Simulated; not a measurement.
# Layer-resolved density of states of Si/W(100)

The density of states of Si/W(100), projected onto the atoms of each layer (PBE, 5 × 5 k-points in the plane). Symbols along the top name the layers, the dashed line is the Fermi level. The brightest or darkest 1 % of values share one colour.

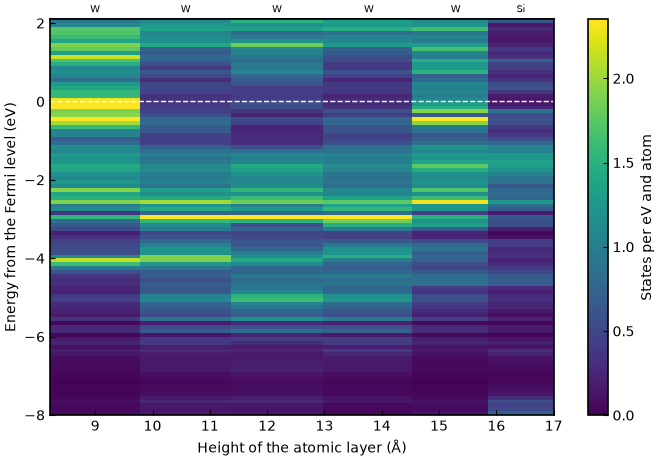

Within 1 eV of the Fermi level the W layer at 9.0 Å has the most states, 1.56 per eV and atom, and the Si layer at 16.4 Å (one atom a cell, where full layers have four) the fewest, 0.41. There is one Si atom to 39.9 Å² of surface. Si sits on the upper face alone, in hollows; whether it would rather sit elsewhere isn't told here. The lower face is bare. Only some of the empty bands were computed, so the map stops below the last of them and may lack states near its top. Spin–orbit coupling is left out.

The run (relaxation of atoms and DOS, PBE, SiW20, 21 atoms, k-mesh 5×5×1, cutoff 420 eV) took 6.2 min on 4 threads of Intel Xeon Platinum 8259CL at 2.50GHz (Skylake/Cascade Lake), shared host.
